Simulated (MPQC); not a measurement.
# One shape, several levels: GeH4 (SMILES [H][Ge]([H])([H])[H])

Wanted: a comparison of 5 runs (HF/STO-3G, HF/3-21G, HF/def2-SVP, B3LYP/6-31G*, PBE0/def2-SVP) of GeH4. 

Program for the calculation: MPQC 2.3.1.

## (1) The structure to begin with

GeH4 has 5 atoms, charge 0, and is taken as a singlet. SMILES: `[H][Ge]([H])([H])[H]`. The shape comes from GFN2-xTB, which is rough for such elements, and wasn't checked as a minimum.

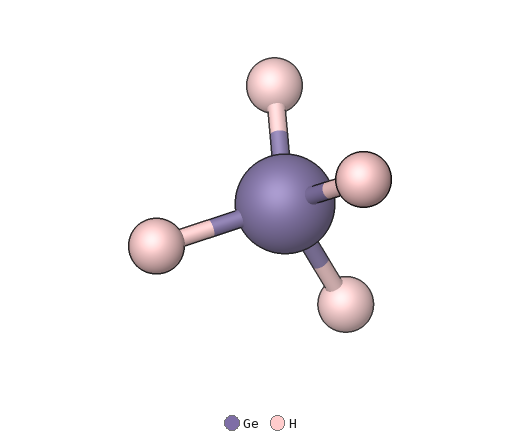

Viewed from a chosen angle; germanium purple, hydrogen pink.

## (2) Energy and gradient at HF/STO-3G (run 1)

The input, job.in:

```
molecule<Molecule>: (
  symmetry = c1
  unit = angstrom
  { atoms geometry } = {
    Ge [ 0.000120     0.000440    -0.000220 ]
    H  [ 0.011480    -0.018150     1.481920 ]
    H  [ 1.394900     0.010030    -0.503500 ]
    H  [ -0.707610     1.213950    -0.473620 ]
    H  [ -0.698890    -1.206270    -0.504580 ]
  }
)
basis<GaussianBasisSet>: (
  name = "STO-3G"
  molecule = $:molecule
  basisdir = "."
  puream = yes
)
mpqc: (
  checkpoint = no
  savestate = no
  restart = no
  do_energy = yes
  do_gradient = yes
  optimize = no
  mole<CLHF>: (
    molecule = $:molecule
    basis = $:basis
    total_charge = 0
    memory = 1000000000
    print_evals = yes
    maxiter = 120
    value_accuracy = 1e-08
    guess_wavefunction<ExtendedHuckelWfn>: (
      molecule = $:molecule
      total_charge = 0
      multiplicity = 1
      basis<GaussianBasisSet>: (
        name = "STO-3G"
        molecule = $:molecule
      )
    )
  )
)
```

The basis set STO-3G is read from a file made from the Basis Set Exchange's data (not shown).

The run is started by

```sh
$ mpqc job.in > job.out
```

Standard output:

```text
MPQC: Massively Parallel Quantum Chemistry
[...]
  CLSCF::init: total charge = 0
[...]
  nbasis = 22
[...]
  iter     1 energy = -2052.2310508975 delta = 5.58159e-01
[...]
  LUMO is    19   A =   0.536915
  total scf energy = -2054.0858713358
[...]
Value of the MolecularEnergy: -2054.0858713358
  Gradient of the MolecularEnergy:
      1    0.0000095899
      2    0.0002726486
      3    0.0000345610
      4    0.0002155820
      5   -0.0002613569
      6    0.0215018036
      7    0.0204702408
      8    0.0000443337
      9   -0.0072717767
     10   -0.0104211601
     11    0.0176130809
     12   -0.0068506539
[...]
      symmetry = c1
[...]
```

Run time: 0.18 s. Hardware: 1 thread of Arm Neoverse V2, shared host.

## (3) Energy and gradient at HF/3-21G (run 2)

The input, job.in:

```
% GeH4
molecule<Molecule>: (
   symmetry = c1
   unit = angstrom
   { atoms geometry } = {
      Ge [ 0.000120 0.000440 -0.000220 ]
      H  [ 0.011480 -0.018150 1.481920 ]
      H  [ 1.394900 0.010030 -0.503500 ]
      H  [ -0.707610 1.213950 -0.473620 ]
      H  [ -0.698890 -1.206270 -0.504580 ]
   }
)
basis<GaussianBasisSet>: (
   name = "3-21G"
   molecule = $:molecule
   basisdir = "."
   puream = yes
)
mpqc: (
   checkpoint = no
   savestate = no
   restart = no
   do_energy = yes
   do_gradient = yes
   optimize = no
   mole<CLHF>: (
      molecule = $:molecule
      basis = $:basis
      total_charge = 0
      memory = 1000000000
      print_evals = yes
      maxiter = 120
      value_accuracy = 1e-08
      guess_wavefunction<ExtendedHuckelWfn>: (
         molecule = $:molecule
         total_charge = 0
         multiplicity = 1
         basis<GaussianBasisSet>: (
            name = "STO-3G"
            molecule = $:molecule
         )
      )
   )
)
```

The basis set 3-21G is read from a file made from the Basis Set Exchange's data (not shown).

The run is started by

```sh
$ mpqc job.in > job.out
```

Standard output:

```text
MPQC: Massively Parallel Quantum Chemistry
[...]
  CLSCF::init: total charge = 0
[...]
  nbasis = 30
[...]
  iter     1 energy = -2065.4888165805 delta = 3.90606e-01
[...]
  LUMO is    19   A =   0.186680
  total scf energy = -2067.6155449243
[...]
Value of the MolecularEnergy: -2067.6155449243
  Gradient of the MolecularEnergy:
      1   -0.0000228665
      2    0.0002244276
      3    0.0001096315
      4   -0.0001208408
      5    0.0002586658
      6   -0.0204877065
      7   -0.0190130669
      8   -0.0002098473
      9    0.0069543098
     10    0.0096454159
     11   -0.0167453174
     12    0.0065528769
[...]
      symmetry = c1
[...]
```

Run time: 0.32 s. Hardware: 1 thread of Arm Neoverse V2, shared host.

## (4) Energy and gradient at HF/def2-SVP (run 3)

Edit job.in of step 3 so:

```diff
@@ -5,7 +5,7 @@
    { atoms geometry } = {
-      Ge [ 0.000120 0.000440 -0.000220 ]
-      H  [ 0.011480 -0.018150 1.481920 ]
-      H  [ 1.394900 0.010030 -0.503500 ]
-      H  [ -0.707610 1.213950 -0.473620 ]
-      H  [ -0.698890 -1.206270 -0.504580 ]
+      Ge [ 0.000120     0.000440    -0.000220 ]
+      H  [ 0.011480    -0.018150     1.481920 ]
+      H  [ 1.394900     0.010030    -0.503500 ]
+      H  [ -0.707610     1.213950    -0.473620 ]
+      H  [ -0.698890    -1.206270    -0.504580 ]
    }
@@ -13,3 +13,3 @@
 basis<GaussianBasisSet>: (
-   name = "3-21G"
+   name = "def2-SVP"
    molecule = $:molecule
```

The basis set def2-SVP is read from a file made from the Basis Set Exchange's data (not shown).

The run is started by

```sh
$ mpqc job.in > job.out
```

Standard output:

```text
MPQC: Massively Parallel Quantum Chemistry
[...]
  CLSCF::init: total charge = 0
[...]
  nbasis = 52
[...]
  iter     1 energy = -2073.7769960276 delta = 2.30986e-01
[...]
  LUMO is    19   A =   0.175659
  total scf energy = -2077.4098950212
[...]
Value of the MolecularEnergy: -2077.4098950212
  Gradient of the MolecularEnergy:
      1   -0.0000281952
      2    0.0002408469
      3    0.0001272457
      4   -0.0001202888
      5    0.0002700409
      6   -0.0211020549
      7   -0.0195722262
      8   -0.0002172472
      9    0.0071608695
     10    0.0099323052
     11   -0.0172489287
     12    0.0067481913
[...]
      symmetry = c1
[...]
```

Wall time 1.8 s (1 thread of Arm Neoverse V2, shared host); peak memory 0.1 GiB.

Run 4 isn't shown in full; the table further down has it.

## (5) Energy and forces at PBE0/def2-SVP (run 5)

The input, job.in:

```
% emacs should use -*- KeyVal -*- mode
molecule<Molecule>: (
  symmetry = c1
  unit = bohr
  { atoms geometry } = {
    Ge [ 0.00022677     0.00083148    -0.00041574 ]
    H  [ 0.02169406    -0.03429853     2.80042294 ]
    H  [ 2.63597897     0.01895395    -0.95147710 ]
    H  [ -1.33718910     2.29403303    -0.89501209 ]
    H  [ -1.32071069    -2.27951993    -0.95351801 ]
  }
)
basis<GaussianBasisSet>: (
  name = "def2-SVP"
  molecule = $:molecule
  basisdir = "."
  puream = yes
)
mpqc: (
  checkpoint = no
  savestate = no
  restart = no
  do_energy = yes
  do_gradient = yes
  optimize = no
  mole<CLKS>: (
    molecule = $:molecule
    basis = $:basis
    total_charge = 0
    memory = 1000000000
    print_evals = yes
    maxiter = 120
    value_accuracy = 1e-08
    functional<SumDenFunctional>: (
      a0 = 0.25
      coefs = [ 0.75 1 ]
      funcs: [ <PBEXFunctional>: () <PBECFunctional>: () ]
    )
    integrator<RadialAngularIntegrator>: ( grid = xfine )
    guess_wavefunction<CLHF>: (
      molecule = $:molecule
      total_charge = 0
      memory = 1000000000
      value_accuracy = 1e-3
      basis<GaussianBasisSet>: (
        name = "3-21G"
        molecule = $:molecule
      )
    )
  )
)
```

The basis set def2-SVP is read from a file made from the Basis Set Exchange's data (not shown).

The run is started by

```sh
$ mpqc -o job.out job.in
```

Standard output:

```text
MPQC: Massively Parallel Quantum Chemistry
[...]
      CLSCF::init: total charge = 0
[...]
      nbasis = 31
[...]
      iter     1 energy = -2067.0576254597 delta = 5.87780e-01
[...]
  WARNING: BeckeIntegrationWeight usually uses the atomic maximum
           probability radius, however this is not available for
[...]
  Integrated electron density error = -0.001069806798
  iter     1 energy = -2078.1145040631 delta = 2.41609e-01
[...]
  Integrated electron density error = 0.000000109529
  iter     9 energy = -2078.8513675882 delta = 2.25794e-07
  Integrated electron density error = 0.000000109529
  iter    10 energy = -2078.8513675882 delta = 3.58434e-08
  Integrated electron density error = 0.000000109529
  iter    11 energy = -2078.8513675882 delta = 1.02576e-08
[...]
  LUMO is    19   A =   0.064300
  total scf energy = -2078.8513675882
[...]
  Integrated electron density error = 0.000000104954
  Total Gradient:
[...]
Value of the MolecularEnergy: -2078.8513675882
  Gradient of the MolecularEnergy:
      1   -0.0000338422
      2    0.0002162539
      3    0.0001364208
      4   -0.0001233250
      5    0.0002705893
      6   -0.0209913728
      7   -0.0194844892
      8   -0.0002040556
      9    0.0071155761
     10    0.0098966249
     11   -0.0171568875
     12    0.0067086479
[...]
        symmetry = c1
[...]
```

Wall time 18 s (1 thread of Arm Neoverse V2, shared host); peak memory 0.12 GiB.

## (6) Overview of the runs

```tsv
run	level	integration grid	starting guess	energy (Eh)	HOMO energy (eV)	LUMO energy (eV)	HOMO–LUMO gap (eV)	wall time
1	HF/STO-3G	–	huckel STO-3G	-2054.085871	-11.49	14.61	26.10	0.18 s
2	HF/3-21G	–	huckel STO-3G	-2067.615545	-12.94	5.08	18.02	0.32 s
3	HF/def2-SVP	–	huckel STO-3G	-2077.409895	-13.04	4.78	17.82	1.8 s
4	B3LYP/6-31G* (spherical functions)	xfine	huckel STO-3G	-2079.143300	-9.49	1.71	11.20	11 s
5	PBE0/def2-SVP	xfine	3-21G	-2078.851368	-9.73	1.75	11.48	18 s
```

## (7) Outcome

| quantity | value |
| --- | --- |
| run 5: total energy | -2078.85137 Eh |
| run 5: HOMO energy | -9.73 eV |
| run 5: LUMO energy | 1.75 eV |
| run 5: HOMO–LUMO gap | 11.48 eV |
| run 5: largest force on an atom | 1.080 eV/Å |

What this shows: The HOMO–LUMO gap runs from 11.20 eV (B3LYP/6-31G*) to 26.10 eV (HF/STO-3G). The two ends differ in method and basis. Totals of different functionals can't be ranked against each other. In run 1 the basis is minimal, so the values are rough. All runs together took 31 s, the longest 18 s.
